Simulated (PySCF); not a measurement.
Input

```
{"job": {"kind": "nmr", "xc": "PBE0", "basis": "pcSseg-1"}, "charge": 0, "multiplicity": 1}
C     -2.376935     0.836810    -0.584284
C     -1.597493     0.136615     0.529898
C     -2.184769    -1.249306     0.800792
C     -0.159979     0.009622     0.136748
C      0.952332     0.521569     0.747310
N      2.025854     0.132202    -0.007710
C      3.408884     0.405367     0.259046
C      1.517652    -0.595943    -1.028498
N      0.219431    -0.686823    -0.973607
H     -3.426244     0.933628    -0.314883
H     -1.971445     1.829418    -0.767463
H     -2.296772     0.256678    -1.499226
H     -1.651645     0.739760     1.443480
H     -3.241804    -1.174236     1.046619
H     -2.068847    -1.868175    -0.084852
H     -1.667683    -1.728507     1.629450
H      1.066029     1.118430     1.629175
H      3.953771     0.497280    -0.680819
H      3.500257     1.337806     0.815794
H      3.858613    -0.400252     0.847097
H      2.131875    -1.035000    -1.789833
```

Launched as:

```sh
OMP_NUM_THREADS=1 python probes_run.py task.json out
```

Geometry: GFN2-xTB.

These are results of PBE0/pcSseg-1, SCF density, gas phase, non-relativistic (PySCF), not measurements.

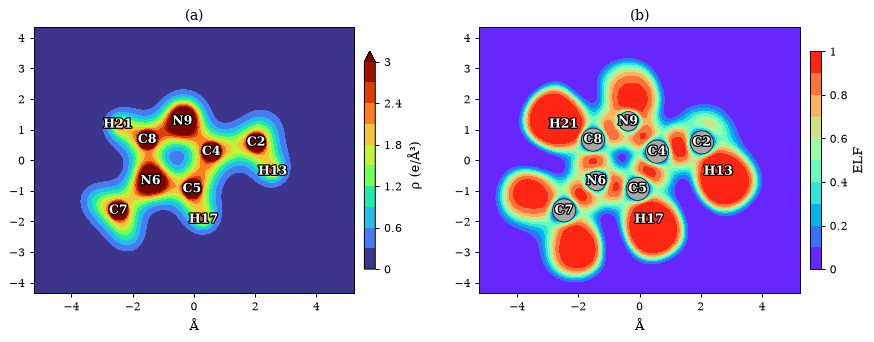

C₇H₁₂N₂ (SMILES CC(C)c1cn(C)cn1). (a) total electron density; (b) ELF on the plane of atoms C5, N6 and C8. Grey discs cover the atomic cores in the ELF map.

> Interpret the plot.

The plane passes through C, N and H nuclei. C–N (1.30 Å): the density is about 2.6 e/Å³ at the midpoint; the ELF peaks at about 0.90 between the atoms, as expected for localised, covalent bonding. C–C (1.37 Å): ρ is about 2.2 e/Å³ halfway; the ELF peaks at about 0.95 between the atoms: localised, covalent bonding. C–H (1.07 Å): ρ at the midpoint is about 2 e/Å³; the ELF climbs to about 1 towards the hydrogen, as it does in any bond to H (an ordinary covalent bond to hydrogen). C–N (1.35 Å): ρ at the midpoint is about 2.3 e/Å³; the ELF peaks at about 0.90 between the atoms (localised, covalent bonding). C–N (1.43 Å): ρ is about 2 e/Å³ halfway; the ELF peaks at about 0.95 between the atoms: a covalent bond. The ELF also peaks beside N9, away from the bonds: lone-pair regions.

Run time: the PBE0/pcSseg-1 NMR shielding run behind this (21 atoms in its input) took 2.5 min of wall time on one thread of Intel Xeon at 2.5 GHz, with a peak memory of 1 GiB. The host was shared with other jobs, which can slow a run.
